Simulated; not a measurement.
## A substitution series on C: F to Br

On one C centre that keeps H, n of the F ligands are replaced by Br. The HOMO–LUMO gap y in eV at wB97M-V/def2-TZVPP. Shapes, held fixed at every level: PBE0-D4/def2-TZVP. Programs: an electronic-structure code.

| molecule | n | y (eV) |
| --- | --- | --- |
| CHF3 | 0 | 17.25 |
| CHBrF2 | 1 | ? |
| CHBr2F | 2 | 11.43 |
| CHBr3 | 3 | 10.63 |

Task: Fit y = c + s·n to the known rows and predict CHBrF2.

Result: 
1. Means of the 3 rows: n = 1.66667, y = 13.103.
2. Σ(Δn)² = 4.6667, Σ(Δn·Δy) = -10.767, so the slope is -10.767/4.6667 = -2.3072.
3. Intercept: 13.103 − (-2.3072) × 1.66667 = 16.948. The largest residual of the fit is 0.90.
4. CHBrF2: 16.948 + (-2.3072) × 1 = 14.64 eV.

The run gave 12.77 eV, so the prediction is off by +1.87 eV, more than the scatter of the fit. The step per swap changes from -4.48 to -0.80 eV along the series, so a line misses the bend. Other levels give for CHBrF2: B3LYP-D4/def2-TZVPP 7.76; BHLYP-D4/def2-TZVPP 10.61; r2SCAN0-D4/def2-TZVPP 8.71 eV. Orbital gaps aren't excitation energies, and the LUMO depends on the basis. Relativity is left out for Br unless named.

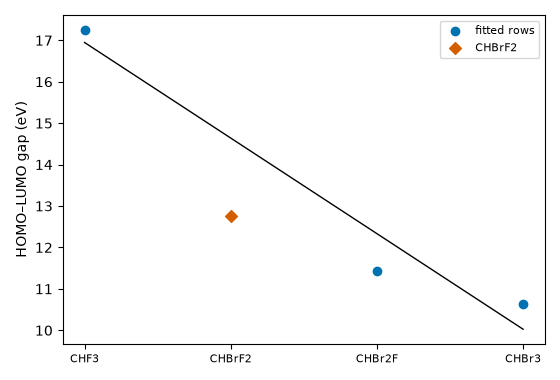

The fitted line, with the withheld member.

Run times: 16 timed runs behind this (inputs of 5 atoms) took 0.65 to 14 s of wall time each (median 2.6 s), on 4 threads of Arm Neoverse V1 or Arm Neoverse V2. The hosts were shared with other jobs. The program was a development build.
